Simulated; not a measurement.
System: CH4BF2N···H2O.

Input

```
crystal:
  periodic: [false, false, false]
  atoms:
    - { symbol: B, position_ang: [-0.62585, 0.704595, -0.859159] }
    - { symbol: "N", position_ang: [-0.00037, -0.601672, -0.538696] }
    - { symbol: C, position_ang: [-0.432397, -1.467131, 0.556229] }
    - { symbol: F, position_ang: [-0.458533, 1.270209, -2.056041] }
    - { symbol: F, position_ang: [-1.414649, 1.294595, 0.058087] }
    - { symbol: H, position_ang: [1.546492, 0.914214, 0.289769] }
    - { symbol: O, position_ang: [1.621705, 1.889323, 0.311764] }
    - { symbol: H, position_ang: [0.48827, -1.0744, -1.29752] }
    - { symbol: H, position_ang: [0.415868, -2.042476, 0.967132] }
    - { symbol: H, position_ang: [-0.845996, -0.841688, 1.362419] }
    - { symbol: H, position_ang: [-1.220106, -2.18557, 0.25349] }
    - { symbol: H, position_ang: [0.925366, 2.140002, 0.952526] }
basis:
  gaussian: { orbitals: "6-31G*" }
hamiltonian:
  xc: pbe
  dispersion: d4
relax:
  f_tol: 0.03
  max_steps: 50
output:
  orbitals: {}
```

Launched as:

```sh
dft run input.yaml --threads 2 --pin off --max-ram 3072MiB --backend cpu --events-out ev --progress --plain --runs-dir out
```

The fields are those of the run's last geometry, not of the input's.

The calculation used RKS PBE-D4/6-31G*.

**What will maps of the electron density and electron localisation function show?**

B–F (1.34 Å): ρ is about 2.1 e/Å³ halfway; the ELF peaks at about 0.85 between the atoms (a polar covalent bond).
B–N (1.41 Å): ρ at the midpoint is about 1.9 e/Å³; the ELF peaks at about 0.95 between the atoms; a polar covalent bond.
C–N (1.46 Å): ρ at the midpoint is about 1.9 e/Å³; the ELF peaks at about 0.90 between the atoms: a covalent bond.
N–H (1.02 Å): the density is about 2.8 e/Å³ at the midpoint; the ELF climbs to about 1 towards the hydrogen, as it does in any bond to H; an ordinary covalent bond to hydrogen.

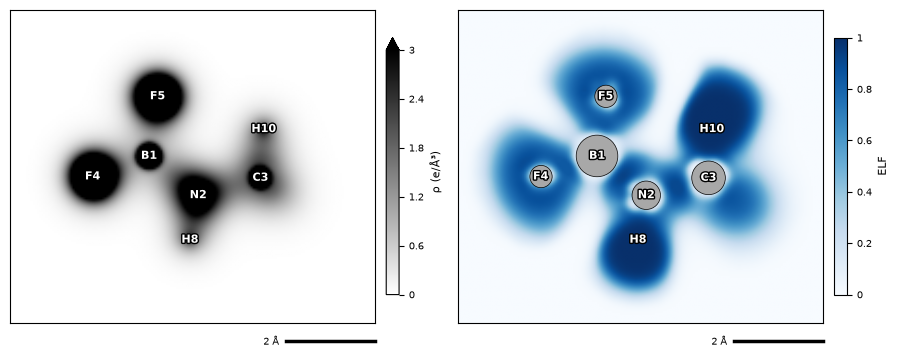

Computed electron density and electron localisation function on the plane of atoms N2, B1 and F5, in this order. Grey discs cover the atomic cores in the ELF map. 

Cost: the PBE-D4/6-31G* relaxation behind this (12 atoms in its input) needed 28 s of wall time on 2 threads of Intel Xeon Platinum 8259CL (Skylake/Cascade Lake), with a peak memory of 0.2 GiB. The host was shared with other jobs. The program was a development build.
